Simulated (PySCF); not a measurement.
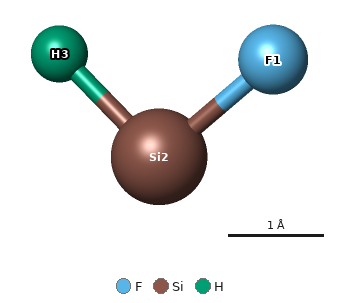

**Figure 1.** The structure (ball-and-stick view, seen at an oblique angle; atoms are numbered from 1 in the order of the input).

**SiHF: one change and its effect**

System: SiHF, SMILES F[SiH].
Method of run 1: TDDFT PBE0/aug-cc-pVDZ, vertical, gas phase, core orbitals frozen in the response (PySCF 2.14.0).

The geometry comes from this level: PBE0-D3(BJ)/def2-SVP. Text and figures count atoms from 1; the logs count them from 0 in places.

Input file, run 1:
```
{"job": {"kind": "uv", "xc": "PBE0", "basis": "aug-cc-pVDZ"}, "charge": 0, "multiplicity": 1}
F      1.222039    -0.351932     0.005223
Si    -0.056543     0.667894    -0.030510
H     -1.158935    -0.418251    -0.019713
```

The first line tells a small driver script what to run in PySCF; the rest is the geometry in Å.

Launched with:
```bash
OMP_NUM_THREADS=1 python <driver script> task.json out
```

Hardware: 1 CPU thread, shared host.

Output (run 1):
```
coarse grid: 3336 points
cycle   1  E = -389.6657587986  dE = -1.701e-02  |g| = 4.994e-01  |ddm| = 2.770e+00
cycle   2  E = -389.5377881830  dE =  1.280e-01  |g| = 1.004e+00  |ddm| = 1.776e+00
cycle   3  E = -389.7137465352  dE = -1.760e-01  |g| = 2.745e-02  |ddm| = 1.053e+00
cycle   4  E = -389.7139678126  dE = -2.213e-04  |g| = 9.730e-03  |ddm| = 1.087e-01
cycle   5  E = -389.7139985635  dE = -3.075e-05  |g| = 8.534e-04  |ddm| = 2.977e-02
cycle   6  E = -389.7139987954  dE = -2.319e-07  |g| = 1.877e-04  |ddm| = 2.190e-03
final grid: 28904 points
cycle   7  E = -389.7183057770  dE = -3.064e-06  |g| = 3.860e-04  |ddm| = 1.652e-02
cycle   8  E = -389.7183057858  dE = -8.872e-09  |g| = 3.895e-04  |ddm| = 1.035e-03
cycle   9  E = -389.7183058095  dE = -2.369e-08  |g| = 1.360e-04  |ddm| = 5.637e-04
cycle  10  E = -389.7183058126  dE = -3.057e-09  |g| = 1.326e-05  |ddm| = 1.551e-04
cycle  11  E = -389.7183058126  dE = -5.315e-11  |g| = 2.086e-06  |ddm| = 2.951e-05
converged SCF energy = -389.7183058126

Static polarisability (au): isotropic 32.392, principal 29.579 30.484 37.112

Singlet excitations
state   eV       nm        f      main configurations
  1   2.8777    430.8   0.02075   H->L 0.99
  2   5.4631    226.9   0.06165   H->L+1 0.97
  3   6.2889    197.1   0.19426   H->L+2 0.97
  4   7.1214    174.1   0.03984   H->L+3 0.98
  5   7.1670    173.0   0.05584   H-1->L 0.52, H->L+4 0.46
  6   7.3461    168.8   0.00508   H->L+4 0.53, H-1->L 0.41
  7   7.9840    155.3   0.02250   H->L+6 0.89
  8   8.1122    152.8   0.00422   H-3->L 0.97
  9   8.1573    152.0   0.13944   H->L+5 0.85
 10   8.5336    145.3   0.01035   H-2->L 0.92

Triplet excitations (Tamm-Dancoff, eV): 1.5243 4.3611 5.8138 6.0127
```

The input of run 2 differs as follows (lines with − go, lines with + come):
```diff
-"basis": "aug-cc-pVDZ"
+"basis": "aug-cc-pVTZ"
```

What does this change do to the results?

The total energy of run 2 is 26.9 kcal/mol lower, which measures the change of settings and not a stability. The strongest computed line goes from 6.29 to 7.90 eV (the strongest in each run, whichever transition that is). The number of SCF iterations is the same. The basis functions go from 59 to 119.

Output (run 2):
```
coarse grid: 3336 points
cycle   1  E = -389.7026609328  dE = -2.662e-02  |g| = 5.590e-01  |ddm| = 2.645e+00
cycle   2  E = -389.5525941221  dE =  1.501e-01  |g| = 1.129e+00  |ddm| = 1.573e+00
cycle   3  E = -389.7561302276  dE = -2.035e-01  |g| = 3.473e-02  |ddm| = 9.977e-01
cycle   4  E = -389.7563808419  dE = -2.506e-04  |g| = 1.348e-02  |ddm| = 8.047e-02
cycle   5  E = -389.7564175026  dE = -3.666e-05  |g| = 1.572e-03  |ddm| = 2.332e-02
cycle   6  E = -389.7564180897  dE = -5.871e-07  |g| = 2.758e-04  |ddm| = 2.536e-03
final grid: 28904 points
cycle   7  E = -389.7611273922  dE = -1.558e-05  |g| = 1.459e-03  |ddm| = 2.664e-02
cycle   8  E = -389.7611270999  dE =  2.924e-07  |g| = 2.007e-03  |ddm| = 3.437e-03
cycle   9  E = -389.7611276660  dE = -5.661e-07  |g| = 2.557e-04  |ddm| = 2.025e-03
cycle  10  E = -389.7611276761  dE = -1.015e-08  |g| = 3.769e-05  |ddm| = 3.012e-04
cycle  11  E = -389.7611276765  dE = -3.428e-10  |g| = 6.855e-06  |ddm| = 7.987e-05
converged SCF energy = -389.7611276765

Static polarisability (au): isotropic 32.936, principal 30.606 30.711 37.490

Singlet excitations
state   eV       nm        f      main configurations
  1   2.9073    426.5   0.02133   H->L 0.99
  2   5.4198    228.8   0.06151   H->L+1 0.96
  3   6.2061    199.8   0.15410   H->L+2 0.98
  4   7.0752    175.2   0.04797   H->L+3 0.98
  5   7.1498    173.4   0.04283   H->L+4 0.66, H-1->L 0.33
  6   7.3080    169.7   0.00498   H-1->L 0.56, H->L+4 0.32, H->L+7 0.09
  7   7.8089    158.8   0.00768   H->L+6 0.95
  8   7.8975    157.0   0.22458   H->L+5 0.95
  9   8.1229    152.6   0.03195   H-3->L 0.71, H->L+7 0.28
 10   8.2389    150.5   0.17816   H->L+7 0.60, H-3->L 0.26

Triplet excitations (Tamm-Dancoff, eV): 1.5404 4.2947 5.7921 6.0208
```

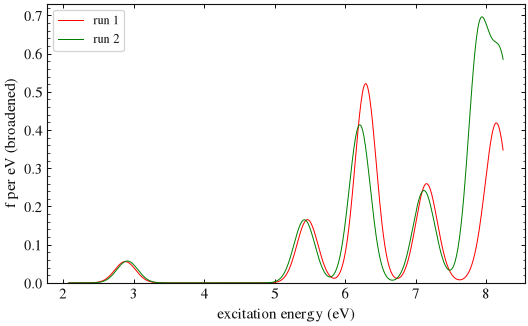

**Figure 2.** Absorption of the two runs from their computed states, each broadened by a Gaussian of 0.35 eV full width; the range ends where the shorter list of states ends.

The two runs side by side:

```tsv
quantity	run 1	run 2
outcome	converged	converged
total energy (hartree)	−389.718306	−389.761128
HOMO (eV)	−7.06	−7.06
LUMO (eV)	−2.82	−2.79
dipole moment (D)	1.11	1.09
lowest excitation (eV)	2.88	2.91
SCF iterations	11	11
strongest computed line (eV)	6.29	7.90
basis functions	59	119
wall time (shared host)	1.2 s	2.3 s
```

Hardware used for the timed runs behind this: one thread of Intel Xeon Platinum 8488C. The machines were shared with other jobs.
